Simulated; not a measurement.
## Nudged elastic band of HfH4Cl2O3 (part 2 of 2)

The same run, continued: HfH4Cl2O3; RKS PBE0/def2-SVP. It belongs to a series of runs on one base structure; here: band between the two ends.

Geometry of the input (Å):
```
Hf -0.2639  -0.1694  0.0002
O  -0.2492  0.2963  1.9161
H  -0.6439  0.0197  2.7468
O  1.5223  -0.3856  -0.6389
H  2.4599  -0.3063  -0.8088
Cl -1.4107  1.5115  -1.2248
O  -1.2231  -1.8127  -0.1828
H  -1.4846  -2.6868  -0.4684
Cl 1.7509  2.5867  1.8358
H  0.8635  1.6505  2.0995
```

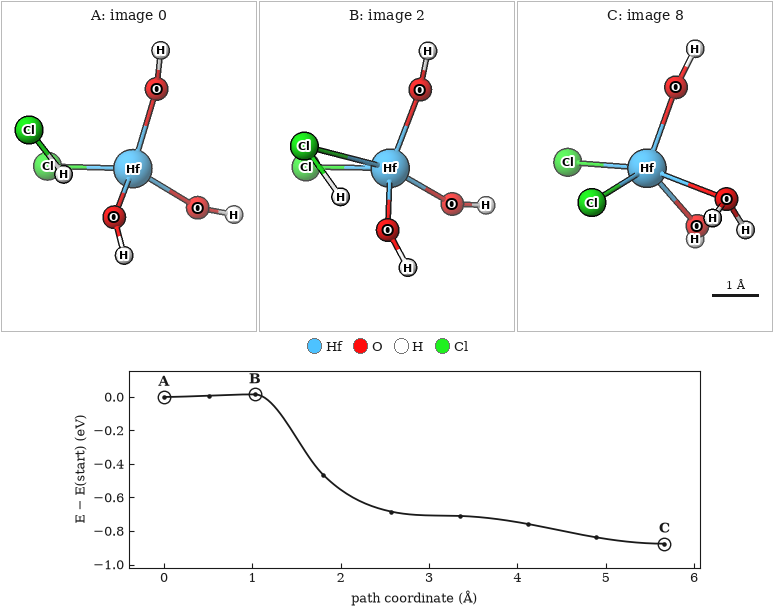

*Images of the last band (counted from 0; ball-and-stick, seen at a tilt) above the energy along the path; the line is a cubic interpolation that uses the forces.*

The highest image is number 2, 0.015 eV above the start and 0.891 eV above the end (the climbing image); the end lies 0.876 eV below the start. The path is 5.67 Å long. The band converged in 30 iterations.

```
Total energy: -32538.49516250 eV, -1195.7676418377 hartree
Atom 0 at    -0.098657     0.040383     0.103458 Å, force     0.003710     0.000238    -0.002381 eV/Å
Atom 1 at    -0.212712     0.272626     2.115539 Å, force    -0.000102     0.000936     0.001465 eV/Å
Atom 2 at    -0.654780    -0.187558     2.834376 Å, force    -0.000141    -0.000467    -0.000149 eV/Å
Atom 3 at     1.599449    -0.427665    -0.637498 Å, force    -0.000717     0.000761     0.001038 eV/Å
Atom 4 at     2.522666    -0.471098    -0.879277 Å, force    -0.000371    -0.000485    -0.000376 eV/Å
Atom 5 at    -1.310063     1.605387    -1.216113 Å, force    -0.000599    -0.000525     0.000049 eV/Å
Atom 6 at    -1.140609    -1.552126    -0.059077 Å, force    -0.003012    -0.000356     0.001491 eV/Å
Atom 7 at    -1.411861    -2.395482    -0.419392 Å, force     0.001329     0.000071    -0.001227 eV/Å
Atom 8 at     1.377810     2.340255     1.318292 Å, force     0.001181     0.001475    -0.001383 eV/Å
Atom 9 at     0.649956     1.479176     2.114394 Å, force    -0.001279    -0.001648     0.001474 eV/Å
Dipole moment:     0.152675    -0.830171     0.376234 e Å
this run last wrote the band of iteration 30 to [file]; this run last wrote the band within `neb.f_tol` of iteration 19 to [file]
```

**The last band as extended XYZ (Å, eV, eV/Å)**
```
10
Properties=species:S:1:pos:R:3:forces:R:3 image=0 energy=-32538.51008
Hf   -0.2639   -0.1694    0.0002    0.0155  -0.0015   0.0027
O    -0.2492    0.2963    1.9161   -0.0076   0.0050   0.0175
H    -0.6439    0.0197    2.7468    0.0001   0.0007  -0.0103
O     1.5223   -0.3856   -0.6389    0.0091   0.0018  -0.0043
H     2.4599   -0.3063   -0.8088   -0.0178  -0.0023   0.0024
Cl   -1.4107    1.5115   -1.2248   -0.0041   0.0001  -0.0029
O    -1.2231   -1.8127   -0.1828    0.0024  -0.0012  -0.0038
H    -1.4846   -2.6868   -0.4684    0.0000   0.0036   0.0025
Cl    1.7509    2.5867    1.8358   -0.0255  -0.0221   0.0092
H     0.8635    1.6505    2.0995    0.0279   0.0159  -0.0131
10
Properties=species:S:1:pos:R:3:forces:R:3 image=1 energy=-32538.50205
Hf   -0.1973   -0.0871    0.0659   -0.0049  -0.0056  -0.0015
O    -0.2318    0.2544    2.0217   -0.0007  -0.0003  -0.0040
H    -0.6452   -0.1301    2.7988    0.0003   0.0029  -0.0016
O     1.5598   -0.4177   -0.6091   -0.0019  -0.0003   0.0011
H     2.4947   -0.3853   -0.8045   -0.0012   0.0033   0.0034
Cl   -1.3553    1.5839   -1.1672   -0.0014  -0.0008   0.0019
O    -1.2036   -1.6959   -0.1458   -0.0027  -0.0060  -0.0036
H    -1.4475   -2.5526   -0.4934   -0.0023  -0.0066  -0.0029
Cl    1.5619    2.5164    1.5109    0.0088   0.0077   0.0080
H     0.7856    1.6177    2.0973    0.0060   0.0057  -0.0007
10
Properties=species:S:1:pos:R:3:forces:R:3 image=2 energy=-32538.49510
Hf   -0.0987    0.0404    0.1035    0.0037   0.0002  -0.0024
O    -0.2127    0.2726    2.1155   -0.0001   0.0009   0.0015
H    -0.6548   -0.1876    2.8344   -0.0001  -0.0005  -0.0001
O     1.5994   -0.4277   -0.6375   -0.0007   0.0008   0.0010
H     2.5227   -0.4711   -0.8793   -0.0004  -0.0005  -0.0004
Cl   -1.3101    1.6054   -1.2161   -0.0006  -0.0005   0.0000
O    -1.1406   -1.5521   -0.0591   -0.0030  -0.0004   0.0015
H    -1.4119   -2.3955   -0.4194    0.0013   0.0001  -0.0012
Cl    1.3778    2.3403    1.3183    0.0012   0.0015  -0.0014
H     0.6500    1.4792    2.1144   -0.0013  -0.0016   0.0015
10
Properties=species:S:1:pos:R:3:forces:R:3 image=3 energy=-32538.97337
Hf    0.0258    0.2074    0.0219    0.1012   0.1377  -0.0722
O    -0.1951    0.2965    2.2000   -0.0030   0.0295   0.0706
H    -0.6255   -0.1502    2.9353    0.0052   0.0379   0.0771
O     1.6013   -0.4873   -0.7989    0.0162  -0.0472  -0.1195
H     2.5391   -0.4224   -0.9759    0.0336   0.0411  -0.0593
Cl   -1.3139    1.6114   -1.3341    0.0043  -0.0131  -0.1223
O    -1.0688   -1.3911    0.0466    0.0814   0.1260   0.0885
H    -1.3760   -2.2381   -0.2824    0.0489   0.1207   0.1134
Cl    1.3621    2.1749    1.0669   -0.0330  -0.1307  -0.2111
H     0.3723    1.1027    2.3952   -0.2547  -0.3020   0.2347
10
Properties=species:S:1:pos:R:3:forces:R:3 image=4 energy=-32539.19414
Hf    0.1201    0.2976    0.0021   -0.0307   0.0387  -0.0391
O    -0.4042    0.4088    2.2070   -0.0235   0.0206   0.0075
H    -0.7584   -0.3056    2.7503   -0.0367  -0.0320  -0.0464
O     1.5681   -0.4945   -0.9716    0.0052   0.0045  -0.0154
H     2.5005   -0.4091   -1.1752   -0.0103  -0.0009  -0.0612
Cl   -1.2382    1.5589   -1.4713    0.0144  -0.0149  -0.0251
O    -0.9569   -1.3052    0.3271    0.0147  -0.0014   0.1002
H    -1.2215   -2.1015   -0.1388    0.0611   0.0424   0.0173
Cl    1.5316    2.0500    1.0423    0.0413  -0.0481   0.0008
H     0.1800    1.0044    2.7028   -0.0354  -0.0090   0.0615
10
Properties=species:S:1:pos:R:3:forces:R:3 image=5 energy=-32539.22009
Hf    0.2030    0.3589    0.0355    0.0089  -0.0236  -0.0300
O    -0.1122    0.2279    2.2817    0.0132  -0.0033   0.0005
H    -0.7764   -0.4217    2.5538   -0.0028  -0.0052   0.0005
O     1.6392   -0.4584   -0.9122   -0.0014   0.0132   0.0057
H     2.4382   -0.5566   -1.4278   -0.0023  -0.0106  -0.0011
Cl   -1.2048    1.3948   -1.5651    0.0016   0.0055   0.0003
O    -0.9427   -1.1979    0.4870   -0.0082   0.0000   0.0195
H    -1.2163   -1.9258   -0.0775    0.0066   0.0133  -0.0052
Cl    1.2759    2.3410    0.9815   -0.0066   0.0096   0.0006
H     0.0173    0.9417    2.9179   -0.0089   0.0010   0.0092
10
Properties=species:S:1:pos:R:3:forces:R:3 image=6 energy=-32539.26852
Hf    0.1865    0.3819    0.0370    0.0193  -0.0002  -0.0045
O     0.1619    0.0758    2.3139    0.0426  -0.0210   0.0011
H    -0.5676   -0.5322    2.5116   -0.0001  -0.0205  -0.0081
O     1.7270   -0.4110   -0.7553   -0.0063   0.0356   0.0022
H     2.4382   -0.5687   -1.3749   -0.0005  -0.0199   0.0239
Cl   -1.1133    1.2252   -1.7618    0.0260  -0.0139  -0.0244
O    -1.0464   -1.0971    0.5113   -0.0132  -0.0036   0.0184
H    -1.4199   -1.7674   -0.0675   -0.0389   0.0285   0.0007
Cl    0.8250    2.5348    0.9852   -0.0497   0.0269  -0.0090
H     0.1298    0.8626    2.8751    0.0207  -0.0118  -0.0004
10
Properties=species:S:1:pos:R:3:forces:R:3 image=7 energy=-32539.34795
Hf    0.1374    0.4241    0.0110   -0.0056   0.0014  -0.0172
O     0.3935   -0.0346    2.2751    0.0321  -0.0036  -0.0039
H    -0.3458   -0.6375    2.4575    0.0215  -0.0095  -0.0082
O     1.7690   -0.2882   -0.6627    0.0070   0.0134   0.0142
H     2.4812   -0.6206   -1.2062    0.0043  -0.0122   0.0212
Cl   -1.0414    1.0784   -1.9468    0.0120  -0.0154  -0.0225
O    -1.1274   -1.0048    0.5306   -0.0151   0.0119   0.0043
H    -1.6535   -1.5826   -0.0288   -0.0305   0.0263   0.0020
Cl    0.3917    2.6219    1.0059   -0.0452   0.0013   0.0087
H     0.3165    0.7478    2.8392    0.0197  -0.0135   0.0014
10
Properties=species:S:1:pos:R:3:forces:R:3 image=8 energy=-32539.38573
Hf    0.0654    0.4570   -0.0486    0.0044   0.0007  -0.0027
O     0.5959   -0.1269    2.1678    0.0022  -0.0028  -0.0066
H    -0.1347   -0.7284    2.3841   -0.0001   0.0012   0.0045
O     1.7718   -0.1733   -0.6187    0.0082  -0.0011  -0.0032
H     2.5600   -0.6328   -0.9012   -0.0069   0.0021   0.0017
Cl   -1.0214    0.9684   -2.1012   -0.0027  -0.0015  -0.0035
O    -1.2106   -0.9228    0.5396   -0.0086  -0.0067   0.0006
H    -1.9046   -1.3796    0.0568    0.0064   0.0063   0.0010
Cl    0.0458    2.6204    1.0180    0.0007  -0.0012   0.0034
H     0.5535    0.6220    2.7782   -0.0036   0.0030   0.0048
```

**Key numbers**

- outcome: converged
- highest image above the start: 0.015 eV
- highest image above the end: 0.891 eV
- hardware: 4 threads of Arm Neoverse V1, 24 GiB of memory available, shared host
- wall time: 11 min (CPU time 42 min)
- peak memory: 0.36 GiB

Whether the highest image is a saddle point, and of what order, was not checked.
